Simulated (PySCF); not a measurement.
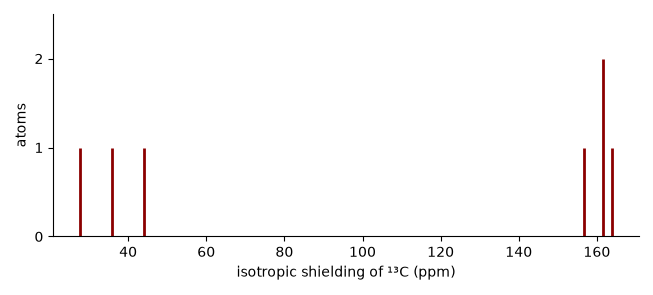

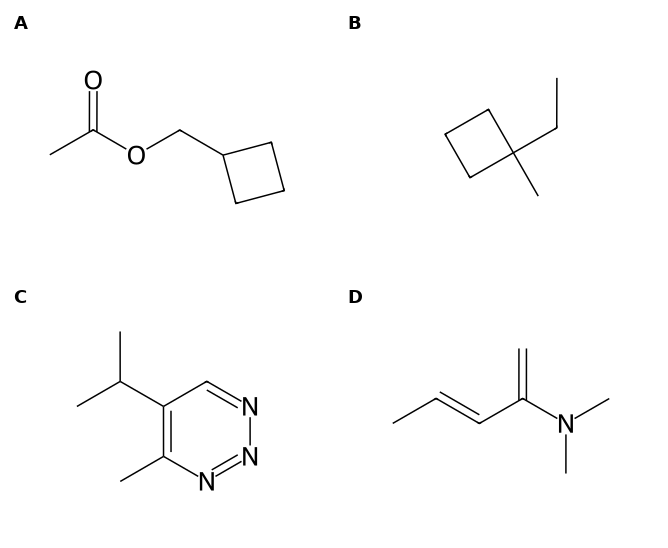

The sticks are computed shieldings of one of the molecules, for one fixed geometry (GFN2-xTB) with near-equal lines merged to their mean. Low shielding means a high chemical shift. Method: GIAO PBE0/pcSseg-1 NMR shielding, non-relativistic, gas phase (PySCF 2.14.0).

Match the spectrum to a structure.

C, `Cc1nnncc1C(C)C`. Its 7 C atoms give lines at 27.6, 35.9, 44.1, 156.6, 161.7 (2 atoms), 163.9 ppm.

Cost: 4 timed runs behind this (PBE0/pcSseg-1 NMR shielding; inputs of 21 atoms) needed 27 to 57 s of wall time each, on one thread of Arm Neoverse N1 or Arm Neoverse V2. The hosts were shared with other jobs, which can slow a run.
